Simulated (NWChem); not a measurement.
# Single-point calculation, with input and output: C₃H₅Ga (part 1 of 2)

C₃H₅Ga, multiplicity 3, SMILES C#[C][GaH][CH3], computed with MP2/6-31G*, UHF (NWChem 7.3.0).

The run did not end well. The geometry is that of the parent species in another charge or spin state. The geometry comes from this level: PBE0-D4/def2-TZVP.

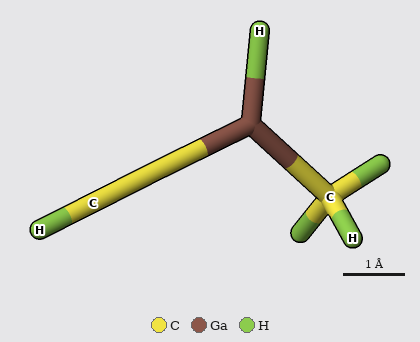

**Figure 1.** The structure as given in the input (stick view, seen at a tilt). Sticks mark near contacts. Bond lengths as drawn: C–C 1.21 Å, C–Ga 1.93 to 1.96 Å, C–H 1.07 to 1.09 Å and Ga–H 1.56 Å.

## What the run reported

| quantity | value |
| --- | --- |
| outcome | not converged |
| basis functions | 84 |
| hardware | 1 thread of AMD EPYC (Zen 5), 32 GiB of memory available, shared host |
| wall time | 2.8 min |
| peak memory | 0.099 GiB |

The run did not converge. Its last values are not results. Notes on the run: mp2 energy failed.

## Input
```
start c3h5ga
title "C3H5Ga"
memory 2200 mb
charge 0

geometry units angstrom noautosym nocenter noautoz
C        1.498700       0.816800      -2.138700
C        0.950000       0.745200      -1.062800
Ga       0.068800       0.611200       0.643700
C       -1.036100      -0.972500       0.966400
H        1.983700       0.883100      -3.086100
H        0.292600       1.783100       1.655500
H       -0.451400      -1.877200       0.782100
H       -1.435200      -1.006300       1.980000
H       -1.871000      -0.983500       0.260000
end

basis spherical bse
* library 6-31G*
end

scf
triplet
uhf
thresh 1e-08
maxiter 80
noprint "final vectors analysis"
end

mp2
freeze core 12
tight
end

task mp2 energy
```

Launched with:
```bash
nwchem c3h5ga.nw > c3h5ga.out
```

## The program's output
```
Northwest Computational Chemistry Package (NWChem) 7.3.0
             --------------------------------------------------------

           Job information
           ---------------

    nwchem branch   = 7.3.0
    use scalapack   = T
    input           = c3h5ga.nw
    prefix          = c3h5ga.
    data base       = ./c3h5ga.db
    status          = startup
    nproc           =        1

           Memory information
           ------------------

    heap     =     72089596 doubles =      550.0 Mbytes
    stack    =     72089601 doubles =      550.0 Mbytes
    global   =    144179200 doubles =     1100.0 Mbytes (distinct from heap & stack)
    total    =    288358397 doubles =     2200.0 Mbytes
    verify   = yes
    hardfail = no

           Directory information
           ---------------------

  0 permanent = .
  0 scratch   = .

                                NWChem Input Module
                                -------------------

                                      C3H5Ga
                                      ------

 Scaling coordinates for geometry "geometry" by  1.889725989
 (inverse scale =  0.529177249)

                             Geometry "geometry" -> ""
                             -------------------------

 Output coordinates in angstroms (scale by  1.889725989 to convert to a.u.)

  No.       Tag          Charge          X              Y              Z
 ---- ---------------- ---------- -------------- -------------- --------------
    1 C                    6.0000     1.49870000     0.81680000    -2.13870000
    2 C                    6.0000     0.95000000     0.74520000    -1.06280000
    3 Ga                  31.0000     0.06880000     0.61120000     0.64370000
    4 C                    6.0000    -1.03610000    -0.97250000     0.96640000
    5 H                    1.0000     1.98370000     0.88310000    -3.08610000
    6 H                    1.0000     0.29260000     1.78310000     1.65550000
    7 H                    1.0000    -0.45140000    -1.87720000     0.78210000
    8 H                    1.0000    -1.43520000    -1.00630000     1.98000000
    9 H                    1.0000    -1.87100000    -0.98350000     0.26000000

      Atomic Mass
      -----------

      C                 12.000000
      Ga                68.925700
      H                  1.007825

 Effective nuclear repulsion energy (a.u.)     215.0785897393

            Nuclear Dipole moment (a.u.)
            ----------------------------
        X                 Y               Z
 ---------------- ---------------- ----------------
    17.2477180704    40.2197941053    15.3740547527

            XYZ format geometry
            -------------------
     9
 geometry
 C                     1.49870000     0.81680000    -2.13870000
 C                     0.95000000     0.74520000    -1.06280000
 Ga                    0.06880000     0.61120000     0.64370000
 C                    -1.03610000    -0.97250000     0.96640000
 H                     1.98370000     0.88310000    -3.08610000
 H                     0.29260000     1.78310000     1.65550000
 H                    -0.45140000    -1.87720000     0.78210000
 H                    -1.43520000    -1.00630000     1.98000000
 H                    -1.87100000    -0.98350000     0.26000000

 ==============================================================================
                                internuclear distances
 ------------------------------------------------------------------------------
       center one      |      center two      | atomic units |  angstroms
 ------------------------------------------------------------------------------
    2 C                |   1 C                |     2.28630  |     1.20986
    3 Ga               |   2 C                |     3.63821  |     1.92526
    4 C                |   3 Ga               |     3.69974  |     1.95782
    5 H                |   1 C                |     2.01518  |     1.06639
    6 H                |   3 Ga               |     2.95618  |     1.56435
    7 H                |   4 C                |     2.06519  |     1.09285
    8 H                |   4 C                |     2.05955  |     1.08987
    9 H                |   4 C                |     2.06679  |     1.09370
 ------------------------------------------------------------------------------
                         number of included internuclear distances:          8
 ==============================================================================

 ==============================================================================
                                 internuclear angles
 ------------------------------------------------------------------------------
        center 1       |       center 2       |       center 3       |  degrees
 ------------------------------------------------------------------------------
    2 C                |   1 C                |   5 H                |   179.81
    1 C                |   2 C                |   3 Ga               |   179.34
    2 C                |   3 Ga               |   4 C                |   117.43
    2 C                |   3 Ga               |   6 H                |   117.11
    4 C                |   3 Ga               |   6 H                |   125.46
    3 Ga               |   4 C                |   7 H                |   109.87
    3 Ga               |   4 C                |   8 H                |   112.65
    3 Ga               |   4 C                |   9 H                |   109.42
    7 H                |   4 C                |   8 H                |   109.09
    7 H                |   4 C                |   9 H                |   106.93
    8 H                |   4 C                |   9 H                |   108.71
 ------------------------------------------------------------------------------
                            number of included internuclear angles:         11
 ==============================================================================

 Summary of "ao basis" -> "" (spherical)
 ------------------------------------------------------------------------------
       Tag                 Description            Shells   Functions and Types
 ---------------- ------------------------------  ------  ---------------------
 *                           6-31G*                   on all atoms

                      Basis "ao basis" -> "ao basis" (spherical)
                      -----
  [basis functions not shown]

 Summary of "ao basis" -> "ao basis" (spherical)
 ------------------------------------------------------------------------------
       Tag                 Description            Shells   Functions and Types
 ---------------- ------------------------------  ------  ---------------------
 C                           6-31G*                  6       14   3s2p1d
 Ga                          6-31G*                 12       32   5s4p3d
 H                           6-31G*                  2        2   2s

                                 NWChem SCF Module
                                 -----------------

                                      C3H5Ga

  ao basis        = "ao basis"
  functions       =    84
  atoms           =     9
  alpha electrons =    28
  beta  electrons =    26
  charge          =   0.00
  wavefunction    = UHF
  input vectors   = atomic
  output vectors  = ./c3h5ga.movecs
  use symmetry    = F
  symmetry adapt  = F

 Summary of "ao basis" -> "ao basis" (spherical)
 ------------------------------------------------------------------------------
       Tag                 Description            Shells   Functions and Types
 ---------------- ------------------------------  ------  ---------------------
 C                           6-31G*                  6       14   3s2p1d
 Ga                          6-31G*                 12       32   5s4p3d
 H                           6-31G*                  2        2   2s

 Forming initial guess at       0.0s

      Superposition of Atomic Density Guess
      -------------------------------------

 Sum of atomic energies:       -2038.41732337

      Non-variational initial energy
      ------------------------------

 Total energy =   -2040.164658
 1-e energy   =   -3265.313859
 2-e energy   =    1010.070611
 HOMO         =      -0.318762
 LUMO         =      -0.021341

 Starting SCF solution at       0.5s

 ----------------------------------------------
         Quadratically convergent UHF

 Convergence threshold     :          1.000E-08
 Maximum no. of iterations :           80
 Integral*density screening:          1.000E-10
 ----------------------------------------------

              iter       energy          gnorm     gmax       time
             ----- ------------------- --------- --------- --------
                 1    -2039.1501770780  5.15D-01  1.29D-01      1.3
                 2    -2039.2038706177  3.21D-01  5.80D-02      2.1
  ga_iter_lsolve: convergence stagnant ... aborting solve

 Disabled NR: increased maxiter to  90
```
